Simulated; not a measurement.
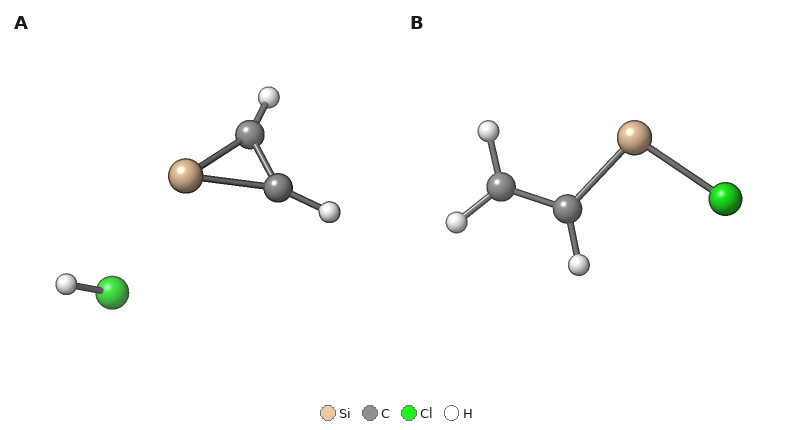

2 stationary structures of one formula. Geometries: PBE0-D4/def2-TZVP. Electronic energies: RHF-CCSD(T) (frozen core)/def2-TZVPP, without zero-point energy. No frequency run is at hand to confirm each as a minimum. Each is one conformer, not always the lowest.

**Which structure is the most stable?**

B is lowest (Cs); A lies 1.981 eV above it (Cs).

Give E(B) − E(A) in eV at these levels too: PBE0-D4/def2-TZVPP; B3LYP-D4/def2-TZVPP; RHF-CCSD(T) (frozen core)/def2-TZVPP; r2SCAN-D4/def2-TZVPP; PBE-D4/def2-TZVPP; ωB97M-V/def2-TZVPP; PBE0-D4/def2-TZVP.

```
                               level  E(B) − E(A) (eV)
                  PBE0-D4/def2-TZVPP            −2.011
                 B3LYP-D4/def2-TZVPP            −2.075
RHF-CCSD(T) (frozen core)/def2-TZVPP            −1.981
                r2SCAN-D4/def2-TZVPP            −2.014
                   PBE-D4/def2-TZVPP            −1.996
                  ωB97M-V/def2-TZVPP            −1.971
                   PBE0-D4/def2-TZVP            −2.027
```

Timing: 14 timed runs behind this (inputs of 7 atoms) needed 3.1 to 73 s of wall time each (median 7.3 s), on 2 threads of Arm Neoverse N1. Of these: PBE-D4/def2-TZVPP (2 runs), 3.1 to 3.3 s each; CCSD(T)/def2-TZVPP (2 runs), 70 to 73 s each. This isn't a like-for-like benchmark. The hosts were shared with other jobs. The program was a development build.
